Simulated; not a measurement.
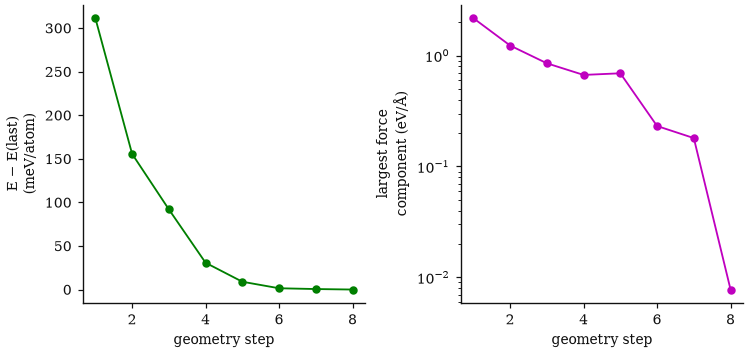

History of a geometry optimisation. Only the atoms move.

- system: IrBrO$_{3}$ (Cmcm, 10 atoms in the cell)
- method: unnamed code, DFT, PAW plane waves, r2SCAN; cutoff 500 eV, 6×6×3 k-mesh, Fermi–Dirac smearing of 0.1 eV

> How did it end, and what did it gain?

The optimisation met its thresholds at geometry 8, counting the start as the first. The energy fell by about 310 meV/atom from the first step to the last. The largest force component goes from about 2.2 eV/Å at the start to 8 × 10⁻³ eV/Å at the end.

Cost: the run behind this (10 atoms in its input) took 92 s (wall time) on 2 threads (processor not recorded). The program was a development build.
